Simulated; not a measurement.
**BH2I (SMILES [H]B([H])I): methods side by side**

BH2I has 4 atoms, charge 0, and is taken as a singlet. As SMILES, `[H]B([H])I`. The coordinates come from a GFN2-xTB relaxation.

```xyz
4

B     0.1203    0.2004    0.0092
H     1.2856    0.1646    0.0405
H    -0.4568    1.2139    0.0077
I    -0.9490   -1.5789   -0.0574
```

Each level gives the energy change with the B1–H3 bond stretched from 1.166 to 1.749 Å (eV). The values are calculated.

```tsv
level	kind	program	value (eV)	less FCI/STO-3G	CPU time (all runs)
HF/STO-3G (restricted)	Hartree–Fock	unnamed code	3.12	+0.83	0.67 s
SVWN5/STO-3G (restricted)	LDA	unnamed code	2.42	+0.13	2.1 s
BLYP/STO-3G (restricted)	GGA	unnamed code	2.28	-0.01	3.2 s
PBE0/STO-3G (restricted)	global hybrid	unnamed code	2.58	+0.29	3.2 s
CAM-B3LYP/STO-3G (restricted)	range-separated hybrid	unnamed code	2.62	+0.33	3.7 s
HSE06/STO-3G (restricted)	range-separated hybrid	unnamed code	2.58	+0.29	3.8 s
B2PLYP/STO-3G (restricted)	double hybrid	unnamed code	2.58	+0.29	4.7 s
RPA@PBE/STO-3G (restricted)	RPA	unnamed code	2.25	-0.04	4.7 s
CCSDTQ/STO-3G (restricted)	coupled cluster or CI	unnamed code	2.29	0.00	28 s
FCI/STO-3G	exact in the basis	unnamed code	2.29	0.00	13 s
```

FCI/STO-3G is exact within its basis and frozen core, so for wave-function methods in that basis the difference is their error; functionals converge differently with the basis, so for them it is only a difference. Spin-restricted single references rise too steeply as a bond breaks, Hartree–Fock most of all. All-electron rows without a relativistic Hamiltonian named are non-relativistic. The first shape isn't each level's own minimum. The values span 2.25 to 3.12 eV. All rows use very small basis sets, so even the best lies far from the true value. In the correlated wave-function rows the outer d shell of I is correlated, in sets not made for it. Times are those of the runs behind each value, whatever else they computed, on shared processors: orders of magnitude only.

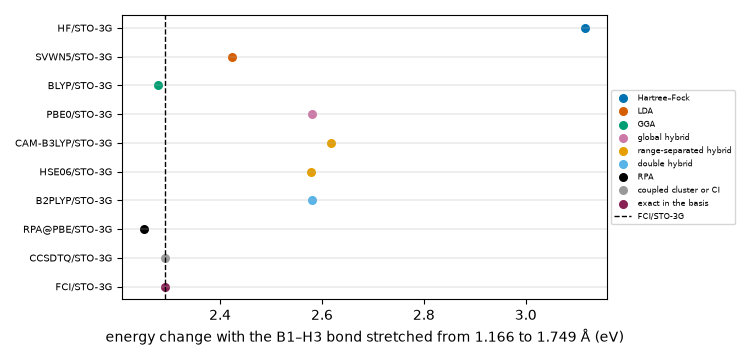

The values of the table, level by level.

Hardware used for the timed run behind this: one thread of Arm Neoverse V1. The host was shared with other jobs. The program was a development build.
